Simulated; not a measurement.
**Run report: TiMo$_{4}$S$_{8}$, single-point calculation (part 1 of 3)**

TiMo$_{4}$S$_{8}$ (slab, 13 atoms in the cell), computed with DFT PBE+D3(BJ), scalar-relativistic, plane waves, PAW, spin-polarised.

It belongs to a series of runs on one base structure; here: Ti at a top S site. Figures and captions count atoms from 1; the log counts them from 0 in places.

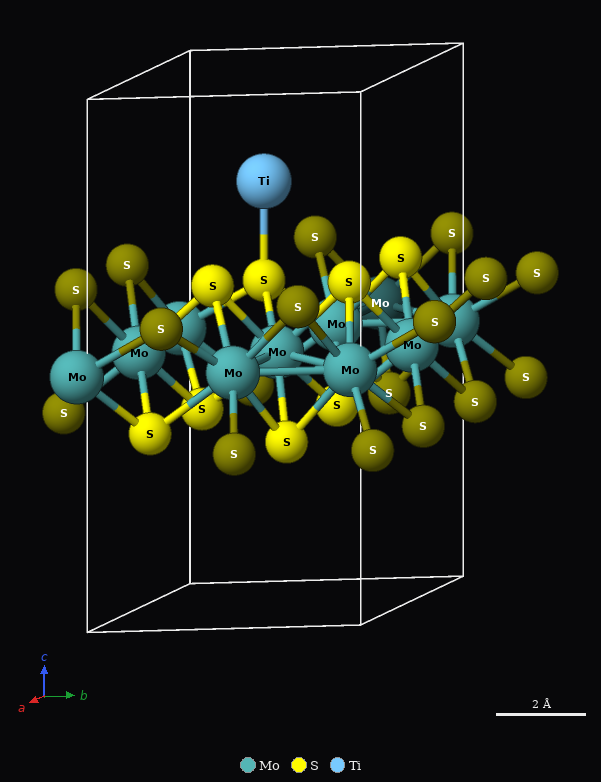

**Figure 1.** The structure as given in the input (ball-and-stick view of the cell of the calculation, with the vacuum cut short, seen slightly off an axis; neighbours outside the cell are drawn fainter). An atom can appear more than once, as a periodic image. Near neighbours in the periodic cell (some may lie outside the picture): Mo has 2 Mo at 2.69 Å and 6 S at 2.37 to 2.46 Å; Mo has 6 S at 2.38 to 2.47 Å; S has 3 Mo at 2.42 Å and 1 Ti at 2.29 Å; S has 3 Mo at 2.37 to 2.47 Å; Ti has 1 S at 2.29 Å.

The input:
```yaml
crystal:
  lattice:
    - [6.2726837298, 0.0, 0.0]
    - [-3.1363418649, 5.4323034599, 0.0]
    - [0.0, 0.0, 22.875221793]
  atoms:
    - { symbol: Mo, position: [-0.0237991483, -0.0475982965, 0.4440372613] }
    - { symbol: Mo, position: [-0.0237991483, 0.5237991483, 0.4440372613] }
    - { symbol: Mo, position: [0.5, 0.0, 0.4447739685] }
    - { symbol: Mo, position: [0.5475982965, 0.5237991483, 0.4440372613] }
    - { symbol: S, position: [0.1666666667, 0.3333333333, 0.4991837812] }
    - { symbol: S, position: [0.166813738, 0.833406869, 0.5182061612] }
    - { symbol: S, position: [0.666593131, 0.333186262, 0.5182061612] }
    - { symbol: S, position: [0.666593131, 0.833406869, 0.5182061612] }
    - { symbol: S, position: [0.331173151, 0.168826849, 0.3782030228] }
    - { symbol: S, position: [0.331173151, 0.662346302, 0.3782030228] }
    - { symbol: S, position: [0.837653698, 0.168826849, 0.3782030228] }
    - { symbol: S, position: [0.8333333333, 0.6666666667, 0.3659687049] }
    - { symbol: Ti, position: [0.1666666667, 0.3333333333, 0.5994549596], spin: 1.72 }
basis:
  ecutwfc: 420.0
  fft_grid_basis: typed
kpoints:
  mp_grid: { grid: [12, 12, 1] }
hamiltonian:
  xc: pbe
  dispersion: d3bj
  pseudopotentials: { kind: paw }
scf:
  occupations: { method: gaussian, width: 0.05 }
output:
  forces: true
  eigenvalues: true
  populations: true
  band_densities:
    - { e_range: [-2.0, -1.0] }
    - { e_range: [-1.0, -0.5] }
    - { e_range: [-0.5, -0.25] }
    - { e_range: [-0.25, 0.0] }
    - { e_range: [0.0, 0.25] }
    - { e_range: [0.25, 0.5] }
    - { e_range: [0.5, 1.0] }
    - { e_range: [1.0, 1.5] }
  band_residual_tolerance: 1.0e-05
  write_potential: true
  elf: true
  write_density: true
  volumetric_format: npy
efield:
  axis: 3
  dipole_correction: true
  ramp_width: 0.04
magnetization:
  spin_polarized: true
checkpoint:
  read: start.run
  write: ck
  compress: false
  write_wavefunctions: false
  write_every: 100000
```

Machine: 4 threads of Arm Neoverse V2, 24 GiB of memory available, shared host.

Launch command:
```bash
dft run input.yaml --threads 4 --pin off --max-ram 8847MiB --backend cpu --events-out ev --progress --plain --runs-dir out
```

Output:
```
Warning: checkpoint.read: spin seed differs: saved e995cf5c1deb…, current c5ad4d62fdc1…; the loaded state replaces the seed-built initial guess (but the starting_ns of a DFT+U solve that opens without the state's occupation matrices), so the run may converge into the producing seed's basin, or, where the symmetry group that follows from this deck's starting moments and starting_ns does not hold the saved magnetisation, lose that magnetisation at its first build. Where atoms have moved since the state was saved, this difference can also decide whether moments are moved with them. A self-consistent run of this deck without the state starts from its starting moments and, under a DFT+U term, its starting_ns
Engine: dft, aarch64-unknown-linux-gnu
Pseudopotentials: kind: paw
Pseudopotential: Mo, paw, valence charge 14, recommended cutoff 420 eV (normal), Mo.paw
Pseudopotential: S, paw, valence charge 6, recommended cutoff 420 eV (normal), S.paw
Pseudopotential: Ti, paw, valence charge 12, recommended cutoff 420 eV (normal), Ti.paw
Functional definition: PBE
  parameter kappa = 0.804
  parameter beta = 0.06672455060314922
  exchange = pbe_x(kappa = kappa, mu = beta*pi^2/3)
  correlation = pbe_c(beta = beta)
Crystal: 13 atoms, lattice volume = 779.476 Å³
Basis set: ecut = 420 eV, 15293 PW (Γ), exchange–correlation on 90×90×320 points (8 copies of the dense FFT grid, shifted against one another)
Bands: 72, of which v1, the nominal top of the filled ones, is band 58 counted from 1 (57 counted from 0)
Symmetry: 6 space group operations
k-points: 19 of 144 (time reversal used)
Non-local potential: Mo, projectors of the file, l = 0: 3, l = 1: 2, l = 2: 2, l = 3: 1
Non-local potential: S, projectors of the file, l = 0: 2, l = 1: 2, l = 2: 2
Non-local potential: Ti, projectors of the file, l = 0: 3, l = 1: 2, l = 2: 3, l = 3: 1
PAW form: soft (Blöchl's): semilocal exchange-correlation on the pseudo side does not see the compensation charge
PAW one-centre angular grid: Mo, 590 points (default); XC on 64 Gauss nodes
PAW one-centre angular grid: S, 110 points (default); XC on 64 Gauss nodes
PAW one-centre angular grid: Ti, 590 points (default); XC on 64 Gauss nodes
Initial density: read from a saved state, or passed on in memory by an earlier SCF of this step, an earlier step, the calling program or the single point that the run made first
Stability of the state it starts from, as read at its close in the collinear treatment: not read negative (Ritz values of 1 − χ₀K, real part plus size of imaginary part, from 0.83 to 1.1, by its mixing steps under the symmetry group of the SCF that read it); its run was given moments
Starting moments: Σ|m| = 1.72 μB on 1 of 13 sites; this step starts from the density that it was given
Initial wavefunctions: pseudopotential atomic-orbital guess
Functional: x = pbe(κ = 0.804, μ = 0.2195149727645171), c = pbe(β = 0.06672455060314922)
iter 1 solved again at ethr=6.51e-7 eV; its pass at ethr=3.10e-3 eV (dr2=7.56e-4 eV) is discarded
SCF iter   1: F=—  HF=-29549.412386 eV  |F-HF|=—  |Δ(HF+E_count)|=         —  Δρ=1.52e-4 (↑1.52e-4 ↓9.34e-5)  dr2=2.12e-4  dr2_m=8.80e-5  M=2.501 μB ∫|m|=3.039 μB  β_m=1.20  ethr=6.51e-7  p=0.462 e·Å  D=1.07e-1 V/Å  ΔV_dip=-2.45 eV  dr2_dipole=1.18e-5  V_vac-E_F(+/−)=2.85/5.31 eV  ⟨swp⟩=4.1  Hψ=21922  notcnv=0
efield: sawtooth ramp at fractional position 0.9800 (handed on by an earlier solve), width 0.0400; the density the first Hamiltonian is built on has a dipole p = 0.462 e·Å; the dipole correction subtracts the counter field D = 1.07e-1 V/Å, which shifts the + side's vacuum level by -2.45 eV against the − side's; the planar-averaged density in the ramp window peaks in size at 1.8e-6 e/Å³
preconditioner: auto → LDOS  [metal: Δε(μ)=0.022 eV  Ē_g=7.024 eV  σ=0.050 eV  W_gap=0.25  n_scr=80 (ndim 8)  ℏωp=11.6 eV  f_vac=0.653  D(μ)=10.03/eV (n_scr^D=52)]
spin=Collinear: LDOS preconditioning applied to the charge; magnetization (m = ρ↑ − ρ↓) channel mixes plain (no charge-response kernel on spin).
SCF iter   2: F=—  HF=-29549.412464 eV  |F-HF|=—  |Δ(HF+E_count)|=   7.74e-5  Δρ=6.08e-5 (↑6.08e-5 ↓5.09e-5)  dr2=1.11e-4  dr2_m=1.01e-5  M=2.516 μB ∫|m|=3.029 μB  β_m=0.38  ethr=1.83e-7  p=0.462 e·Å  D=1.07e-1 V/Å  ΔV_dip=-2.45 eV  dr2_dipole=8.37e-6  V_vac-E_F(+/−)=2.86/5.31 eV  ⟨swp⟩=2.3  Hψ=4437  notcnv=0
density mixer auto → msr1: a metal under ldos (density of states about μ 1.07 of a free-electron gas's, 80 screened modes)
SCF iter   3: F=—  HF=-29549.412471 eV  |F-HF|=—  |Δ(HF+E_count)|=   7.41e-6  Δρ=4.28e-5 (↑3.77e-5 ↓4.28e-5)  dr2=3.52e-5  dr2_m=8.42e-6  M=2.527 μB ∫|m|=3.022 μB  β_m=0.69  ethr=9.53e-8  p=0.461 e·Å  D=1.07e-1 V/Å  ΔV_dip=-2.45 eV  dr2_dipole=4.08e-6  V_vac-E_F(+/−)=2.86/5.30 eV  ⟨swp⟩=1.6  Hψ=3652  notcnv=0
SCF iter   4: F=—  HF=-29549.412284 eV  |F-HF|=—  |Δ(HF+E_count)|=   1.87e-4  Δρ=1.66e-5 (↑1.66e-5 ↓1.55e-5)  dr2=7.68e-6  dr2_m=1.39e-6  M=2.530 μB ∫|m|=3.019 μB  β_m=0.84  ethr=3.04e-8  p=0.461 e·Å  D=1.07e-1 V/Å  ΔV_dip=-2.45 eV  dr2_dipole=1.25e-6  V_vac-E_F(+/−)=2.86/5.30 eV  ⟨swp⟩=2.0  Hψ=4103  notcnv=0
SCF iter   5: F=—  HF=-29549.412286 eV  |F-HF|=—  |Δ(HF+E_count)|=   1.96e-6  Δρ=8.72e-6 (↑7.78e-6 ↓8.72e-6)  dr2=2.26e-6  dr2_m=2.50e-7  M=2.533 μB ∫|m|=3.017 μB  β_m=0.88  ethr=6.62e-9  p=0.461 e·Å  D=1.07e-1 V/Å  ΔV_dip=-2.45 eV  dr2_dipole=2.10e-7  V_vac-E_F(+/−)=2.86/5.30 eV  ⟨swp⟩=2.1  Hψ=4440  notcnv=0
SCF iter   6: F=—  HF=-29549.412287 eV  |F-HF|=—  |Δ(HF+E_count)|=   9.78e-7  Δρ=6.48e-6 (↑6.48e-6 ↓3.59e-6)  dr2=3.84e-7  dr2_m=1.24e-7  M=2.533 μB ∫|m|=3.016 μB  β_m=0.88  ethr=1.94e-9  p=0.461 e·Å  D=1.07e-1 V/Å  ΔV_dip=-2.45 eV  dr2_dipole=2.27e-9  V_vac-E_F(+/−)=2.85/5.30 eV  ⟨swp⟩=2.1  Hψ=4563  notcnv=0
SCF iter   7: F=—  HF=-29549.412287 eV  |F-HF|=—  |Δ(HF+E_count)|=   1.84e-7  Δρ=3.27e-6 (↑3.27e-6 ↓1.66e-6)  dr2=1.49e-7  dr2_m=2.70e-8  M=2.533 μB ∫|m|=3.016 μB  β_m=0.94  ethr=3.31e-10  p=0.461 e·Å  D=1.07e-1 V/Å  ΔV_dip=-2.45 eV  dr2_dipole=8.38e-9  V_vac-E_F(+/−)=2.85/5.30 eV  ⟨swp⟩=3.0  Hψ=5718  notcnv=0
SCF iter   8: F=-29549.412287 eV  HF=-29549.412287 eV  |F-HF|=1.11e-8  |Δ(HF+E_count)|=   2.13e-9  Δρ=1.14e-6 (↑1.14e-6 ↓1.05e-6)  dr2=3.76e-8  dr2_m=5.28e-9  M=2.533 μB ∫|m|=3.016 μB  ethr=8.62e-11  p=0.461 e·Å  D=1.07e-1 V/Å  ΔV_dip=-2.45 eV  dr2_dipole=2.24e-9  V_vac-E_F(+/−)=2.85/5.30 eV  ⟨swp⟩=20.2  Hψ=23000  notcnv=0
SCF 1 converged in 8 iterations: F = -29549.412287 eV  dr2 = 3.76e-8
  greatest PAW one-centre occupation: 0.999 electrons in one spin orbital (limit 2), on the Ti atom at site 12 (counted from 0), in its partial waves of l = 0
Symmetry: 3 space group operations
k-points: 26 of 144 (time reversal used)
Initial wavefunctions: those read from a saved state, or passed on in memory by an earlier step or the calling program
iter 1 solved again at ethr=3.24e-11 eV; its pass at ethr=8.62e-7 eV (dr2=3.76e-8 eV) is discarded
SCF iter   1: F=—  HF=-29549.412287 eV  |F-HF|=—  |Δ(HF+E_count)|=         —  Δρ=1.14e-6 (↑1.14e-6 ↓1.05e-6)  dr2=3.76e-8  dr2_m=5.28e-9  M=2.533 μB ∫|m|=3.016 μB  ethr=3.24e-11  p=0.461 e·Å  D=1.07e-1 V/Å  ΔV_dip=-2.45 eV  dr2_dipole=2.24e-9  V_vac-E_F(+/−)=2.85/5.30 eV  ⟨swp⟩=1.0  Hψ=18806  notcnv=0
efield: sawtooth ramp at fractional position 0.9800 (kept from the solve that this one continues, or follows in the run), width 0.0400; the density the first Hamiltonian is built on has a dipole p = 0.461 e·Å; the dipole correction subtracts the counter field D = 1.07e-1 V/Å, which shifts the + side's vacuum level by -2.45 eV against the − side's; the planar-averaged density in the ramp window peaks in size at 1.8e-6 e/Å³
preconditioner: auto → LDOS  [metal: Δε(μ)=0.021 eV  Ē_g=7.026 eV  σ=0.050 eV  W_gap=0.24  n_scr=80 (ndim 8)  ℏωp=11.6 eV  f_vac=0.653  D(μ)=10.24/eV (n_scr^D=52)]
spin=Collinear: LDOS preconditioning applied to the charge; magnetization (m = ρ↑ − ρ↓) channel mixes plain (no charge-response kernel on spin).
SCF iter   2: F=—  HF=-29549.685186 eV  |F-HF|=—  |Δ(HF+E_count)|=   2.73e-1  Δρ=1.43e-2 (↑1.43e-2 ↓3.24e-3)  dr2=9.31e0  dr2_m=3.48e-1  M=3.814 μB ∫|m|=3.888 μB  ethr=8.62e-7  p=0.555 e·Å  D=1.29e-1 V/Å  ΔV_dip=-2.95 eV  dr2_dipole=1.87e0  V_vac-E_F(+/−)=2.69/5.64 eV  ⟨swp⟩=1.3  Hψ=19357  notcnv=0
SCF iter   3: F=—  HF=-29549.426869 eV  |F-HF|=—  |Δ(HF+E_count)|=   2.58e-1  Δρ=5.72e-4 (↑5.72e-4 ↓3.12e-4)  dr2=2.59e-2  dr2_m=3.80e-4  M=2.527 μB ∫|m|=3.016 μB  ethr=8.62e-7  p=0.470 e·Å  D=1.09e-1 V/Å  ΔV_dip=-2.50 eV  dr2_dipole=4.89e-3  V_vac-E_F(+/−)=2.86/5.36 eV  ⟨swp⟩=1.0  Hψ=13764  notcnv=0
SCF iter   4: F=—  HF=-29549.460712 eV  |F-HF|=—  |Δ(HF+E_count)|=   3.38e-2  Δρ=3.72e-4 (↑3.72e-4 ↓1.88e-4)  dr2=3.96e-4  dr2_m=4.94e-4  M=2.572 μB ∫|m|=3.005 μB  ethr=8.62e-7  p=0.467 e·Å  D=1.09e-1 V/Å  ΔV_dip=-2.48 eV  dr2_dipole=1.40e-5  V_vac-E_F(+/−)=2.83/5.31 eV  ⟨swp⟩=1.0  Hψ=14189  notcnv=0
this SCF's setup event announced max_iter 4: a cap that the engine derives, which gives way to 192 iterations because this look along open shells stands lower than the state that it set out from. From here on the SCF can send more iterations than it announced.
SCF iter   5: F=—  HF=-29549.485243 eV  |F-HF|=—  |Δ(HF+E_count)|=   2.45e-2  Δρ=1.82e-4 (↑1.82e-4 ↓8.36e-5)  dr2=2.28e-4  dr2_m=3.79e-5  M=2.597 μB ∫|m|=3.007 μB  ethr=8.49e-7  p=0.469 e·Å  D=1.09e-1 V/Å  ΔV_dip=-2.49 eV  dr2_dipole=3.71e-7  V_vac-E_F(+/−)=2.82/5.31 eV  ⟨swp⟩=1.0  Hψ=13821  notcnv=0
SCF iter   6: F=—  HF=-29549.486768 eV  |F-HF|=—  |Δ(HF+E_count)|=   1.53e-3  Δρ=7.85e-5 (↑7.85e-5 ↓4.24e-5)  dr2=6.90e-5  dr2_m=1.73e-5  M=2.599 μB ∫|m|=3.006 μB  ethr=3.36e-7  p=0.470 e·Å  D=1.09e-1 V/Å  ΔV_dip=-2.49 eV  dr2_dipole=7.83e-6  V_vac-E_F(+/−)=2.82/5.31 eV  ⟨swp⟩=1.0  Hψ=10947  notcnv=0
SCF iter   7: F=—  HF=-29549.487177 eV  |F-HF|=—  |Δ(HF+E_count)|=   4.09e-4  Δρ=2.65e-5 (↑2.65e-5 ↓1.12e-5)  dr2=8.51e-6  dr2_m=1.79e-6  M=2.601 μB ∫|m|=3.006 μB  ethr=8.67e-8  p=0.469 e·Å  D=1.09e-1 V/Å  ΔV_dip=-2.49 eV  dr2_dipole=6.35e-7  V_vac-E_F(+/−)=2.82/5.31 eV  ⟨swp⟩=1.0  Hψ=10897  notcnv=0
SCF iter   8: F=—  HF=-29549.487205 eV  |F-HF|=—  |Δ(HF+E_count)|=   2.85e-5  Δρ=9.49e-6 (↑9.49e-6 ↓3.54e-6)  dr2=5.44e-6  dr2_m=1.88e-7  M=2.600 μB ∫|m|=3.006 μB  ethr=9.99e-9  p=0.469 e·Å  D=1.09e-1 V/Å  ΔV_dip=-2.49 eV  dr2_dipole=1.28e-6  V_vac-E_F(+/−)=2.82/5.31 eV  ⟨swp⟩=1.0  Hψ=10623  notcnv=0
SCF iter   9: F=—  HF=-29549.487206 eV  |F-HF|=—  |Δ(HF+E_count)|=   5.88e-7  Δρ=2.08e-6 (↑2.08e-6 ↓1.58e-6)  dr2=5.02e-7  dr2_m=7.13e-9  M=2.601 μB ∫|m|=3.006 μB  ethr=4.98e-9  p=0.469 e·Å  D=1.09e-1 V/Å  ΔV_dip=-2.49 eV  dr2_dipole=1.13e-8  V_vac-E_F(+/−)=2.82/5.31 eV  ⟨swp⟩=1.0  Hψ=9217  notcnv=0
SCF iter  10: F=-29549.487206 eV  HF=-29549.487206 eV  |F-HF|=1.52e-8  |Δ(HF+E_count)|=   1.13e-7  Δρ=7.70e-7 (↑7.70e-7 ↓5.05e-7)  dr2=1.93e-8  dr2_m=1.49e-9  M=2.601 μB ∫|m|=3.006 μB  ethr=8.62e-11  p=0.469 e·Å  D=1.09e-1 V/Å  ΔV_dip=-2.49 eV  dr2_dipole=1.82e-10  V_vac-E_F(+/−)=2.82/5.31 eV  ⟨swp⟩=1.4  Hψ=10621  notcnv=0
SCF iter  11: F=-29549.487206 eV  HF=-29549.487206 eV  |F-HF|=1.43e-8  |Δ(HF+E_count)|=  3.20e-10  Δρ=7.62e-7 (↑7.62e-7 ↓5.02e-7)  dr2=1.84e-8  dr2_m=1.48e-9  M=2.601 μB ∫|m|=3.006 μB  ethr=1.67e-11  p=0.469 e·Å  D=1.09e-1 V/Å  ΔV_dip=-2.49 eV  dr2_dipole=1.90e-10  V_vac-E_F(+/−)=2.82/5.31 eV  ⟨swp⟩=1.5  Hψ=13160  notcnv=0
SCF 2 converged in 11 iterations: F = -29549.487206 eV  dr2 = 1.84e-8
iter 1 solved again at ethr=1.57e-11 eV; its pass at ethr=3.10e-3 eV (dr2=1.82e-8 eV) is discarded
SCF iter   1: F=—  HF=-29549.487206 eV  |F-HF|=—  |Δ(HF+E_count)|=         —  Δρ=7.62e-7 (↑7.62e-7 ↓5.03e-7)  dr2=1.85e-8  dr2_m=1.48e-9  M=2.601 μB ∫|m|=3.006 μB  β_m=1.20  ethr=1.57e-11  p=0.469 e·Å  D=1.09e-1 V/Å  ΔV_dip=-2.49 eV  dr2_dipole=1.87e-10  V_vac-E_F(+/−)=2.82/5.31 eV  ⟨swp⟩=5.2  Hψ=16085  notcnv=0
efield: sawtooth ramp at fractional position 0.9800 (kept from the solve that this one continues, or follows in the run), width 0.0400; the density the first Hamiltonian is built on has a dipole p = 0.469 e·Å; the dipole correction subtracts the counter field D = 1.09e-1 V/Å, which shifts the + side's vacuum level by -2.49 eV against the − side's; the planar-averaged density in the ramp window peaks in size at 1.8e-6 e/Å³
preconditioner: auto → LDOS  [metal: Δε(μ)=0.003 eV  Ē_g=7.003 eV  σ=0.050 eV  W_gap=0.04  n_scr=80 (ndim 8)  ℏωp=11.6 eV  f_vac=0.652  D(μ)=9.46/eV (n_scr^D=52)]
spin=Collinear: LDOS preconditioning applied to the charge; magnetization (m = ρ↑ − ρ↓) channel mixes plain (no charge-response kernel on spin).
SCF iter   2: F=-29549.487206 eV  HF=-29549.487206 eV  |F-HF|=3.47e-9  |Δ(HF+E_count)|=  6.26e-10  Δρ=6.60e-7 (↑6.60e-7 ↓3.05e-7)  dr2=8.59e-9  dr2_m=5.03e-10  M=2.601 μB ∫|m|=3.006 μB  ethr=1.57e-11  p=0.469 e·Å  D=1.09e-1 V/Å  ΔV_dip=-2.49 eV  dr2_dipole=1.71e-10  V_vac-E_F(+/−)=2.82/5.31 eV  ⟨swp⟩=23.9  Hψ=28207  notcnv=0
SCF 3 converged in 2 iterations: F = -29549.487206 eV  dr2 = 8.59e-9
iter 1 solved again at ethr=7.40e-12 eV; its pass at ethr=8.62e-7 eV (dr2=8.59e-9 eV) is discarded
```

The run behind this (13 atoms in its input) took 19 min (wall time) on 4 threads of Arm Neoverse V2. The machine was shared, so the time is rough. The program was a development build.
